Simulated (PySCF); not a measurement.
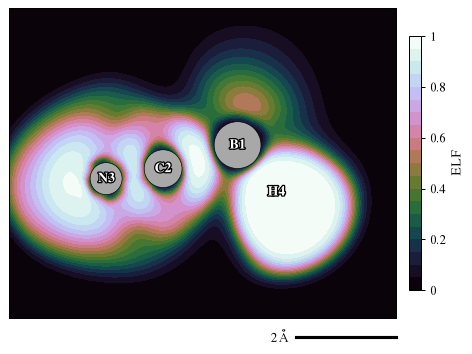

*CH₃BN (SMILES [BH3-]C#N) (charge −1). ELF on the plane of atoms C2, B1 and H4. Grey discs cover the atomic cores.*

Geometry: GFN2-xTB, MD frame at 250 fs, 300 K.

Theory: PBE0/def2-SVPD, SCF density, gas phase in PySCF.

```xyz
6

B    -0.8041   -0.3860    0.2101
C     0.7401   -0.5739    0.2051
N     1.8586   -0.8433    0.2853
H    -1.1268    0.7128   -0.1818
H    -1.2706   -1.1498   -0.6227
H    -1.2340   -0.6190    1.4698
```

Question: Describe what can be read from this map.

Answer: The plane passes through B, C, N and H nuclei. C–N (1.15 Å): the ELF peaks at about 0.85 between the atoms; a multiple bond. C–B (1.56 Å): the ELF peaks at about 1 between the atoms, as expected for a shared electron pair. B–H (1.21 Å): the ELF climbs to about 1 towards the hydrogen, as it does in any bond to H (an ordinary covalent bond to hydrogen). The ELF also peaks beside N3, away from the bonds: lone-pair regions.

Run time: the TDDFT PBE0/def2-SVPD run behind this (6 atoms in its input) needed 2.5 s of wall time on one thread of AMD EPYC 9R14, with a peak memory of 0.36 GiB. The host was shared with other jobs, which can slow a run.
